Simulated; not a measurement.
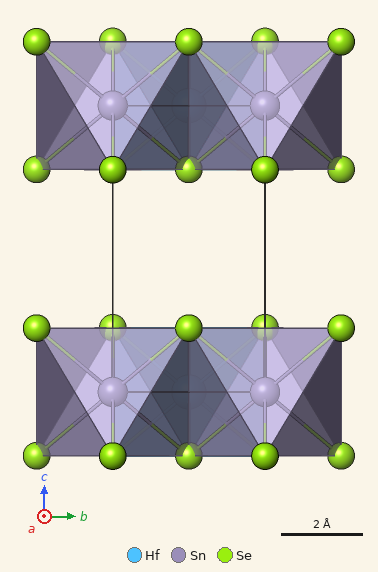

Crystalline HfSnSe4 (a generated structure, set up in P2/m), before the relaxation. The picture is a polyhedral view of the cell of the calculation, seen along the a axis.

All numbers below come from DFT PBE, scalar-relativistic, plane waves, PAW.

Input file:
```yaml
crystal:
  lattice:
    - [6.7498096, 0.0, 0.0]
    - [0.0, 3.7814498, 0.0]
    - [-0.1650483, 0.0, 7.1129297]
  atoms:
    - { symbol: Hf, position: [0.5, 0.5, 0.0] }
    - { symbol: Sn, position: [0.0, 0.0, 0.0] }
    - { symbol: Se, position: [0.337402, 0.0, 0.776026] }
    - { symbol: Se, position: [0.822669, 0.5, 0.777167] }
    - { symbol: Se, position: [0.177331, 0.5, 0.222833] }
    - { symbol: Se, position: [0.662598, 0.0, 0.223974] }
basis:
  ecutwfc: 420
kpoints:
  mp_grid: { grid: [6, 10, 6] }
hamiltonian:
  xc: pbe
scf:
  occupations: { method: fermi_dirac, width: 0.15 }
output:
  forces: true
  stress: true
  eigenvalues: true
relax:
  adjacent_minimum: "off"
  f_tol: 0.001
  max_steps: 60
  cell: { stress_tol: 0.01 }
```

Command:
```bash
dft run input.yaml --threads 4 --pin off --max-ram 8192MiB --backend cpu --events-out ev --progress --plain --runs-dir out
```

> Predict the outcome.

Over 7 accepted moves (9 points after the start) the energy falls by 0.9 meV per cell of the calculation. The largest force component goes from 0.049 to 0.00024 eV/Å. Pressure: 0.07 GPa at the start and 0.00 GPa at the end. The line search rejected the trial step at point 1 of the run. The SCF was repeated once at an unchanged geometry on a basis and grid sized afresh for the cell, which shifted the energy by 0.2 meV per cell of the calculation at most. The largest moves relative to the cell, 0.019 Å, are those of Se4 and Se5. Se5 goes along [2 0 3]. Hf and Sn stay in place. Cell: a 6.750 → 6.759 Å (+0.1 %), b 3.781 → 3.787 Å (+0.1 %), c 7.115 → 7.049 Å (−0.9 %), β 91.3° → 91.4°. Volume −0.6 %. Among the contacts that change: Sn2–Se4 2.726 → 2.733 Å. The space group stays P2/m (No. 10). The run took 3.8 min on 4 threads of Arm Neoverse V2 (shared host), peak memory 1.3 GiB.

Final geometry:

```
Hf Sn Se
1.0
     6.75936    0.00000   -0.00592
     0.00000    3.78691    0.00000
    -0.17152    0.00000    7.04686
Hf Sn Se
1 1 4
Direct
  0.50000 0.50000 0.00000
  0.00000 0.00000 0.00000
  0.33746 0.00000 0.77443
  0.82096 0.50000 0.77499
  0.17904 0.50000 0.22501
  0.66254 0.00000 0.22557
```

After the run, drawn alike:

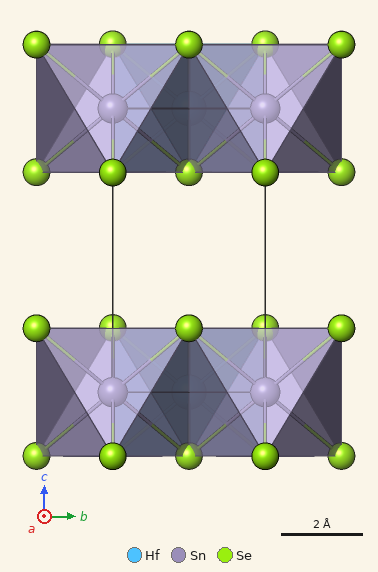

Limits of the set-up: layers or molecules are held without a dispersion correction, so their spacing is unreliable.
